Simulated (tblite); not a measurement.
**Geometry relaxation, with input and output: C5H5F2O (part 2 of 2)**

Continued. System: C5H5F2O, multiplicity 2. Method: GFN2-xTB geometry optimisation, gas phase (tblite 0.8.0). It belongs to a series of runs on one base structure; here: H removed from sp2 C.

Geometry of the input (Å):
```
F  2.5854  0.5180  1.2206
C  2.1577  0.0930  -0.0297
F  2.6275  -1.1949  -0.2125
C  0.6632  0.0399  -0.1402
C  -0.0126  -1.0742  -0.3870
C  -1.4618  -0.6507  -0.4106
C  -1.4216  0.6157  0.4327
O  -0.1638  1.1290  0.0313
H  2.5144  0.7489  -0.8271
H  -1.7750  -0.4543  -1.4394
H  -2.0825  -1.4330  0.0266
H  -1.3585  0.3832  1.5221
H  -2.2766  1.2800  0.1954
```

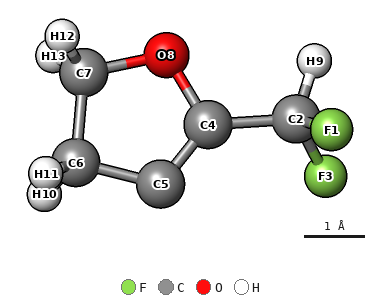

Figure 1. The geometry at step 84 of the log (ball-and-stick view, seen at a tilt; atoms are numbered from 1 in the order of the input).

Trajectory as extended XYZ, continued:
```
13
Properties=species:S:1:pos:R:3:forces:R:3 step=58 energy=-725.38949
F     2.6625   -0.1754    1.2122    0.0260  -0.0110  -0.0550
C     2.1847    0.1103   -0.0278   -0.0060   0.0200  -0.0290
F     2.7889   -0.7491   -0.8781    0.0120  -0.0120   0.0240
C     0.6998   -0.0454   -0.0753    0.0050  -0.0150   0.0000
C    -0.0661   -1.0564   -0.4284    0.0100   0.0050   0.0510
C    -1.5096   -0.7754   -0.2791   -0.0100   0.0000  -0.0130
C    -1.4250    0.6704    0.2831   -0.0170  -0.0010  -0.0100
O    -0.0390    1.0498    0.3390   -0.0150  -0.0360  -0.0200
H     2.5035    1.1337   -0.2837   -0.0280  -0.0060   0.0450
H    -2.0413   -0.8164   -1.2297    0.0180  -0.0250  -0.0330
H    -1.9945   -1.4583    0.4183    0.0240  -0.0250   0.0010
H    -1.8280    0.7308    1.2963   -0.0150   0.0440   0.0130
H    -1.9403    1.3818   -0.3645   -0.0030   0.0600   0.0270
13
Properties=species:S:1:pos:R:3:forces:R:3 step=64 energy=-725.39460
F     2.6584   -0.2942    1.1866    0.0030  -0.0010  -0.0660
C     2.1841    0.1083   -0.0245    0.0370  -0.0290   0.0370
F     2.8020   -0.6687   -0.9444   -0.0500   0.0550   0.0400
C     0.6997   -0.0435   -0.0870   -0.0010  -0.0200   0.0120
C    -0.0661   -1.0741   -0.3762   -0.0120  -0.0020   0.0040
C    -1.5112   -0.7827   -0.2590    0.0020  -0.0040   0.0120
C    -1.4294    0.6823    0.2565    0.0010   0.0200   0.0230
O    -0.0441    1.0712    0.2636    0.0110   0.0140   0.0000
H     2.4975    1.1531   -0.1719   -0.0150  -0.0040  -0.0180
H    -2.0265   -0.8631   -1.2172    0.0180   0.0070   0.0050
H    -1.9989   -1.4449    0.4565   -0.0210   0.0190  -0.0080
H    -1.8003    0.7720    1.2823   -0.0040  -0.0220  -0.0310
H    -1.9696    1.3847   -0.3829    0.0290  -0.0340  -0.0100
13
Properties=species:S:1:pos:R:3:forces:R:3 step=71 energy=-725.39998
F     2.7453   -0.4856    1.0866   -0.1120   0.1490  -0.2010
C     2.1856    0.1099   -0.0058    0.1170  -0.1170  -0.0380
F     2.7646   -0.4834   -1.0841   -0.0760   0.1000   0.1650
C     0.7018   -0.0622   -0.0305   -0.0190  -0.0250   0.0030
C    -0.0651   -1.0987   -0.3021   -0.0130   0.0990   0.0130
C    -1.5116   -0.7966   -0.2180    0.0160  -0.0330   0.0310
C    -1.4314    0.6977    0.2119   -0.0120  -0.0090   0.0030
O    -0.0421    1.0642    0.2861    0.0010  -0.0470  -0.0200
H     2.4593    1.1793   -0.0047    0.0140  -0.1390   0.0540
H    -2.0182   -0.9337   -1.1756    0.0480   0.0370   0.0350
H    -2.0110   -1.4194    0.5271    0.0140   0.0560  -0.0200
H    -1.8708    0.8627    1.1996    0.0130  -0.0290  -0.0140
H    -1.9108    1.3660   -0.5083    0.0110  -0.0420  -0.0100
13
Properties=species:S:1:pos:R:3:forces:R:3 step=77 energy=-725.40378
F     2.7439   -0.5262    1.0568   -0.0190  -0.0040  -0.0180
C     2.1844    0.1069   -0.0063    0.0160  -0.0020   0.0060
F     2.7606   -0.4378   -1.1059   -0.0220   0.0290   0.0350
C     0.7008   -0.0618   -0.0292    0.0080   0.0020  -0.0160
C    -0.0659   -1.1059   -0.2633    0.0030  -0.0080   0.0080
C    -1.5104   -0.7987   -0.2052    0.0050   0.0040  -0.0010
C    -1.4310    0.7002    0.2006    0.0040   0.0010   0.0020
O    -0.0430    1.0751    0.2443    0.0040  -0.0080   0.0060
H     2.4590    1.1713    0.0475    0.0140  -0.0140  -0.0170
H    -1.9920   -0.9440   -1.1728   -0.0100  -0.0010  -0.0010
H    -2.0326   -1.3987    0.5394    0.0050  -0.0110  -0.0050
H    -1.8512    0.8658    1.1962   -0.0030   0.0220  -0.0120
H    -1.9270    1.3544   -0.5198   -0.0050  -0.0100   0.0120
13
Properties=species:S:1:pos:R:3:forces:R:3 step=84 energy=-725.40425
F     2.7464   -0.5631    1.0345   -0.0050   0.0100  -0.0120
C     2.1845    0.1073   -0.0034    0.0070  -0.0060   0.0000
F     2.7548   -0.3999   -1.1235   -0.0030   0.0020   0.0090
C     0.7010   -0.0616   -0.0256    0.0050   0.0050  -0.0050
C    -0.0644   -1.1108   -0.2409   -0.0060  -0.0020  -0.0100
C    -1.5091   -0.8017   -0.1966   -0.0050   0.0190   0.0030
C    -1.4311    0.7021    0.1929   -0.0050   0.0020  -0.0050
O    -0.0434    1.0780    0.2321   -0.0100   0.0060   0.0030
H     2.4620    1.1690    0.0796    0.0030  -0.0120   0.0100
H    -1.9841   -0.9550   -1.1670    0.0020  -0.0050   0.0120
H    -2.0389   -1.3930    0.5493    0.0050  -0.0130   0.0030
H    -1.8524    0.8828    1.1856    0.0050  -0.0040  -0.0080
H    -1.9298    1.3463   -0.5346    0.0080  -0.0020   0.0000
13
Properties=species:S:1:pos:R:3:forces:R:3 step=90 energy=-725.40457
F     2.7505   -0.5908    1.0133    0.0080  -0.0040  -0.0040
C     2.1847    0.1077   -0.0031   -0.0010   0.0090   0.0120
F     2.7466   -0.3707   -1.1401   -0.0010   0.0000   0.0090
C     0.7008   -0.0593   -0.0200   -0.0040   0.0080  -0.0050
C    -0.0629   -1.1092   -0.2383    0.0050   0.0160  -0.0030
C    -1.5078   -0.8036   -0.1875   -0.0030   0.0010  -0.0080
C    -1.4334    0.7041    0.1864    0.0090   0.0000  -0.0040
O    -0.0454    1.0777    0.2464    0.0070  -0.0150  -0.0080
H     2.4667    1.1656    0.1070   -0.0060  -0.0060   0.0020
H    -1.9861   -0.9667   -1.1538   -0.0190  -0.0060  -0.0030
H    -2.0299   -1.3939    0.5649    0.0020   0.0030   0.0090
H    -1.8734    0.8999    1.1673    0.0050  -0.0030   0.0030
H    -1.9149    1.3398   -0.5601   -0.0040  -0.0020   0.0000
13
Properties=species:S:1:pos:R:3:forces:R:3 step=97 energy=-725.40522
F     2.7461   -0.6344    0.9922   -0.0090   0.0180  -0.0130
C     2.1851    0.1065    0.0029    0.0140  -0.0030  -0.0100
F     2.7553   -0.3254   -1.1493   -0.0160   0.0080   0.0150
C     0.7012   -0.0586   -0.0271    0.0010  -0.0150   0.0130
C    -0.0639   -1.1067   -0.2486   -0.0010   0.0010  -0.0070
C    -1.5092   -0.8051   -0.1787    0.0000  -0.0230   0.0040
C    -1.4327    0.7073    0.1733   -0.0020   0.0040   0.0120
O    -0.0445    1.0789    0.2365    0.0060   0.0080  -0.0060
H     2.4651    1.1596    0.1565    0.0010  -0.0160   0.0060
H    -2.0095   -0.9858   -1.1304    0.0000   0.0050  -0.0070
H    -2.0122   -1.3878    0.5937    0.0090   0.0150  -0.0010
H    -1.8772    0.9209    1.1487   -0.0010   0.0000  -0.0100
H    -1.9081    1.3311   -0.5872   -0.0030  -0.0010   0.0020
13
Properties=species:S:1:pos:R:3:forces:R:3 step=103 energy=-725.40552
F     2.7547   -0.6900    0.9483    0.0000   0.0010  -0.0010
C     2.1850    0.1053    0.0089    0.0000  -0.0010   0.0020
F     2.7457   -0.2573   -1.1714    0.0000   0.0020   0.0010
C     0.7013   -0.0609   -0.0185    0.0000   0.0010   0.0000
C    -0.0635   -1.1099   -0.2363    0.0000   0.0000   0.0010
C    -1.5085   -0.8089   -0.1645   -0.0010   0.0030  -0.0010
C    -1.4326    0.7109    0.1565    0.0000   0.0000  -0.0030
O    -0.0443    1.0808    0.2274   -0.0010  -0.0020  -0.0010
H     2.4647    1.1479    0.2210    0.0020  -0.0010  -0.0020
H    -2.0147   -1.0087   -1.1092    0.0000   0.0010   0.0000
H    -2.0053   -1.3746    0.6239    0.0000  -0.0040   0.0020
H    -1.8889    0.9487    1.1203    0.0000  -0.0010   0.0020
H    -1.8980    1.3171   -0.6242    0.0010   0.0010  -0.0010
```

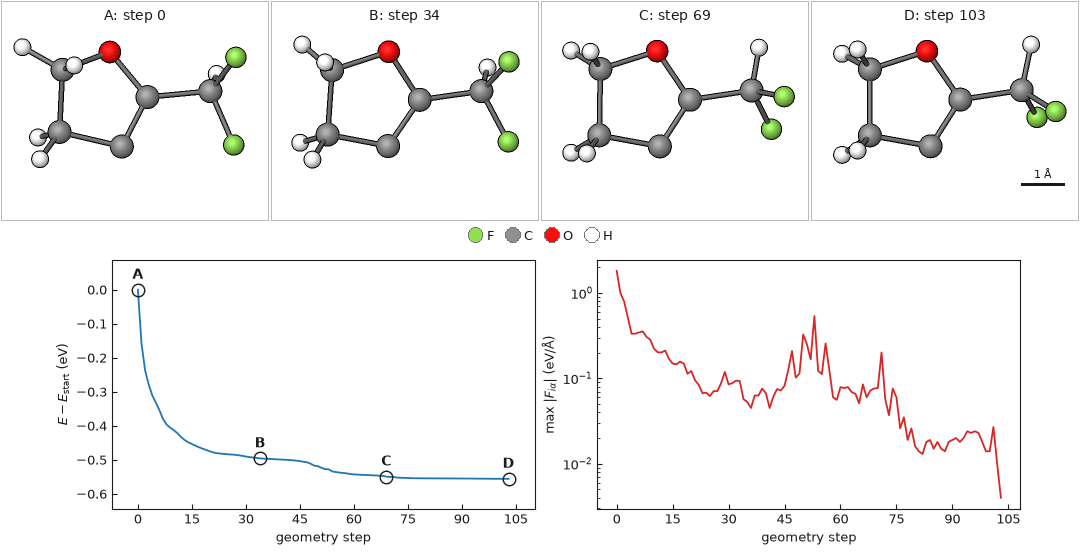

Figure 2. Frames of the relaxation (ball-and-stick view, seen at a tilt) above the curves, on which the letters mark them (steps are counted from 0).

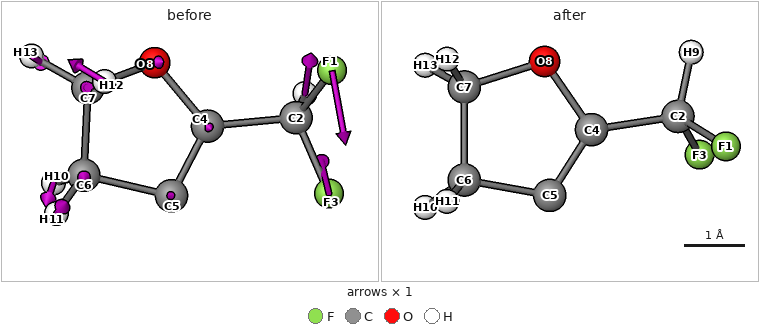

Figure 3. Before (left) and after (right) the relaxation, at one scale (ball-and-stick view, seen at a tilt). The pink arrows give the displacements, at true length. The largest move after the best rigid fit is that of F3, 1.40 Å. By element the largest moves are F 1.40 Å, H 1.14 Å, C 0.28 Å, O 0.27 Å. Distances before and after: C6–C7 1.522 → 1.555 Å, C5–C6 1.510 → 1.478 Å, F1–C2 1.388 → 1.356 Å, C2–F3 1.383 → 1.356 Å. Among the angles that change: C4–C5–C6 104.9° → 113.4°, C2–C4–C5 123.5° → 132.0°, C6–C7–O8 99.7° → 108.0°. After 103 geometry steps the energy has fallen by 0.556 eV. The largest force component goes from 1.8 to 0.004 eV/Å. (Atoms are counted from 1 in the order of the input.)

Summary:

| quantity | value |
| --- | --- |
| outcome | converged |
| total energy | −725.4055 eV |
| peak memory | 0.18 GiB |

Cost: the GFN2-xTB geometry optimisation behind this (13 atoms in its input) needed 0.41 s on one thread of Arm Neoverse V2. The host was shared, so the time is rough.
